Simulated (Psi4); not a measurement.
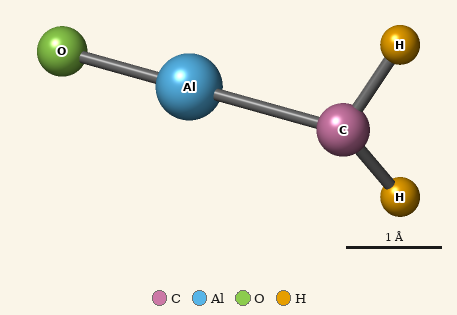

*The structure (ball-and-stick view, seen at a tilt). Sticks mark near contacts.*

Bond lengths as drawn: Al–C 1.93 Å, Al–O 1.60 Å and C–H 1.09 Å.

# CH$_{2}$AlO: single-point calculation

System: CH$_{2}$AlO, multiplicity 2.
Method: HF/def2-SVP, UHF (Psi4 1.11).

The input (ch2alo.in):
```
memory 1600 MB

molecule {
  0 2
  C     -0.412500     0.498200    -0.315400
  Al     0.696700    -0.841400     0.532500
  O      1.611700    -1.946300     1.232100
  H     -1.383600     0.560900     0.180800
  H     -0.577400     0.249400    -1.366100
  units angstrom
  symmetry c1
}

set basis def2-SVP
set reference uhf

energy("scf")
```

Run as:
```bash
psi4 -n 1 ch2alo.in ch2alo.out
```

What the program printed:
```
Psi4 1.11 release

   => Loading Basis Set <=

    Name: DEF2-SVP
    Role: ORBITAL
    Keyword: BASIS

         ---------------------------------------------------------
                                   SCF
                              UHF Reference
                        1 Threads,   1525 MiB Core
         ---------------------------------------------------------

  ==> Geometry <==

    Molecular point group: c1
    Full point group: C1

    Geometry (in Angstrom), charge = 0, multiplicity = 2:

       Center              X                  Y                   Z               Mass
    ------------   -----------------  -----------------  -----------------  -----------------
         C           -1.073130065829     1.323544662978    -0.825920351390    12.000000000000
         AL           0.036069934171    -0.016055337022     0.021979648610    26.981538530000
         O            0.951069934171    -1.120955337022     0.721579648610    15.994914619570
         H           -2.044230065829     1.386244662978    -0.329720351390     1.007825032230
         H           -1.238030065829     1.074744662978    -1.876620351390     1.007825032230

  Running in c1 symmetry.

  Rotational constants: A =      8.28972  B =      0.17395  C =      0.17195 [cm^-1]
  Rotational constants: A = 248519.62031  B =   5214.95956  C =   5154.80465 [MHz]
  Nuclear repulsion =   76.643318875481327

  Charge       = 0
  Multiplicity = 2
  Electrons    = 29
  Nalpha       = 15
  Nbeta        = 14

  ==> Algorithm <==

  SCF Algorithm Type is DF.
  DIIS enabled.
  MOM disabled.
  Fractional occupation disabled.
  Guess Type is SAD.
  Energy threshold   = 1.00e-06
  Density threshold  = 1.00e-06
  Integral threshold = 1.00e-12

  ==> Primary Basis <==

  Basis Set: DEF2-SVP
    Blend: DEF2-SVP
    Number of shells: 26
    Number of basis functions: 56
    Number of Cartesian functions: 59
    Spherical Harmonics?: true
    Max angular momentum: 2

   => Loading Basis Set <=

    Name: (DEF2-SVP AUX)
    Role: JKFIT
    Keyword: DF_BASIS_SCF

  ==> Integral Setup <==

  DFHelper Memory: AOs need 0.009 GiB; user supplied 1.118 GiB.
  SCF_SUBTYPE=INCORE selected. In-core MEM_DF algorithm will be used.
  Using in-core AOs.

  ==> MemDFJK: Density-Fitted J/K Matrices <==

    J tasked:                   Yes
    K tasked:                   Yes
    wK tasked:                   No
    Memory [MiB]:              1144
    Algorithm:                 Core
    Schwarz Cutoff:           1E-12
    Mask sparsity (%):       1.4668
    Fitting Condition:        1E-10

   => Auxiliary Basis Set <=

  Basis Set: (DEF2-SVP AUX)
    Blend: DEF2-UNIVERSAL-JKFIT
    Number of shells: 100
    Number of basis functions: 316
    Number of Cartesian functions: 377
    Spherical Harmonics?: true
    Max angular momentum: 4

  Minimum eigenvalue in the overlap matrix is 1.6922052731E-02.
  Reciprocal condition number of the overlap matrix is 3.6652283279E-03.
    Using symmetric orthogonalization.

  ==> Pre-Iterations <==

  SCF Guess: Superposition of Atomic Densities via on-the-fly atomic UHF (no occupation information).

   -------------------------
    Irrep   Nso     Nmo
   -------------------------
     A         56      56
   -------------------------
    Total      56      56
   -------------------------

  ==> Iterations <==

                           Total Energy        Delta E     RMS |[F,P]|

   @DF-UHF iter SAD:  -354.22275462790060   -3.54223e+02   0.00000e+00
   @DF-UHF iter   1:  -355.31467999109157   -1.09193e+00   1.25765e-02 ADIIS/DIIS
   @DF-UHF iter   2:  -355.21231125426294    1.02369e-01   1.57367e-02 ADIIS/DIIS
   @DF-UHF iter   3:  -355.55580519241857   -3.43494e-01   1.03267e-03 ADIIS/DIIS
   @DF-UHF iter   4:  -355.55835337171561   -2.54818e-03   3.38692e-04 ADIIS/DIIS
   @DF-UHF iter   5:  -355.55872435061929   -3.70979e-04   1.35449e-04 ADIIS/DIIS
   @DF-UHF iter   6:  -355.55883010195708   -1.05751e-04   6.36403e-05 DIIS
   @DF-UHF iter   7:  -355.55886530099309   -3.51990e-05   2.62444e-05 DIIS
   @DF-UHF iter   8:  -355.55887257601933   -7.27503e-06   1.31522e-05 DIIS
   @DF-UHF iter   9:  -355.55887480590388   -2.22988e-06   8.19653e-06 DIIS
   @DF-UHF iter  10:  -355.55887590902023   -1.10312e-06   5.79959e-06 DIIS
   @DF-UHF iter  11:  -355.55887668582466   -7.76804e-07   3.86635e-06 DIIS
   @DF-UHF iter  12:  -355.55887711560371   -4.29779e-07   2.19424e-06 DIIS
   @DF-UHF iter  13:  -355.55887724336128   -1.27758e-07   1.09285e-06 DIIS
   @DF-UHF iter  14:  -355.55887726920076   -2.58395e-08   4.25402e-07 DIIS
  Energy and wave function converged.

  ==> Post-Iterations <==

   @Spin Contamination Metric:   1.200002083E-02
   @S^2 Expected:                7.500000000E-01
   @S^2 Observed:                7.620000208E-01
   @S   Expected:                5.000000000E-01
   @S   Observed:                5.000000000E-01

    Orbital Energies [Eh]
    ---------------------

    Alpha Occupied:

       1A    -58.453678     2A    -20.453608     3A    -11.294190
       4A     -4.896652     5A     -3.214403     6A     -3.214098
       7A     -3.210553     8A     -1.130309     9A     -0.967328
      10A     -0.613092    11A     -0.544254    12A     -0.473932
      13A     -0.433672    14A     -0.393522    15A     -0.390634

    Alpha Virtual:

      16A      0.045398    17A      0.097640    18A      0.107935
      19A      0.187306    20A      0.218333    21A      0.291174
      22A      0.302403    23A      0.456325    24A      0.467043
      25A      0.561014    26A      0.581961    27A      0.599751
      28A      0.611015    29A      0.654096    30A      0.724435
      31A      0.808478    32A      0.820520    33A      0.865501
      34A      0.883628    35A      0.921196    36A      1.227170
      37A      1.404672    38A      1.405435    39A      1.476729
      40A      1.503669    41A      1.565130    42A      1.652660
      43A      1.858071    44A      1.866284    45A      2.157319
      46A      2.175794    47A      2.433113    48A      2.453205
      49A      2.648620    50A      3.060458    51A      3.106786
      52A      3.106833    53A      3.219063    54A      3.245250
      55A      3.249720    56A      3.712482

    Beta Occupied:

       1A    -58.454003     2A    -20.451366     3A    -11.269026
       4A     -4.897224     5A     -3.214486     6A     -3.214310
       7A     -3.211242     8A     -1.123524     9A     -0.886291
      10A     -0.596210    11A     -0.519865    12A     -0.431196
      13A     -0.386041    14A     -0.381121

    Beta Virtual:

      15A      0.016646    16A      0.056941    17A      0.097433
      18A      0.161021    19A      0.197676    20A      0.229347
      21A      0.297518    22A      0.310881    23A      0.463441
      24A      0.467646    25A      0.576513    26A      0.584731
      27A      0.605944    28A      0.613705    29A      0.735388
      30A      0.773040    31A      0.834233    32A      0.840297
      33A      0.888672    34A      0.904710    35A      0.936867
      36A      1.233204    37A      1.408725    38A      1.412255
      39A      1.501477    40A      1.508788    41A      1.591974
      42A      1.655891    43A      1.857875    44A      1.903258
      45A      2.194869    46A      2.205675    47A      2.481324
      48A      2.496102    49A      2.668950    50A      3.074508
      51A      3.111847    52A      3.111869    53A      3.234518
      54A      3.250029    55A      3.252338    56A      3.715334

    Final Occupation by Irrep:
              A
    DOCC [    14 ]
    SOCC [     1 ]
    NA   [    15 ]
    NB   [    14 ]

  @DF-UHF Final Energy:  -355.55887726920076

   => Energetics <=

    Nuclear Repulsion Energy =             76.6433188754813273
    One-Electron Energy =                -645.6846057467161017
    Two-Electron Energy =                 213.4824096020340107
    Total Energy =                       -355.5588772692007637

  UHF NO Occupations:
  HONO-2 :   13  A 1.9987135
  HONO-1 :   14  A 1.9970895
  HONO-0 :   15  A 1.0000000
  LUNO+0 :   16  A 0.0029105
  LUNO+1 :   17  A 0.0012865
  LUNO+2 :   18  A 0.0009739
  LUNO+3 :   19  A 0.0007629

Computation Completed

Properties will be evaluated at   0.000000,   0.000000,   0.000000 [a0]

Properties computed using the SCF density matrix

 Multipole Moments:

 ------------------------------------------------------------------------------------
     Multipole            Electronic (a.u.)      Nuclear  (a.u.)        Total (a.u.)
 ------------------------------------------------------------------------------------

 L = 1.  Multiply by 2.5417464519 to convert [e a0] to [Debye]
 Dipole X            :          1.5929717           -3.1059008           -1.5129291
 Dipole Y            :         -0.9041193            2.3166062            1.4124870
 Dipole Z            :          1.0119671           -2.0852942           -1.0733271
 Magnitude           :                                                    2.3315456

 ------------------------------------------------------------------------------------

	total time  =          1 seconds =       0.02 minutes

    Psi4 run time: 0:00:01.10
```

Results in brief:

- outcome: converged
- total energy: −355.558877 hartree
- basis functions: 56
- ⟨S²⟩: 0.762
- dipole moment: 5.93 D
- hardware: 1 thread of Intel Xeon @ 2.50GHz (Skylake/Cascade Lake), 96 GiB of memory available, shared host
- wall time: 2.5 s
- peak memory: 0.19 GiB
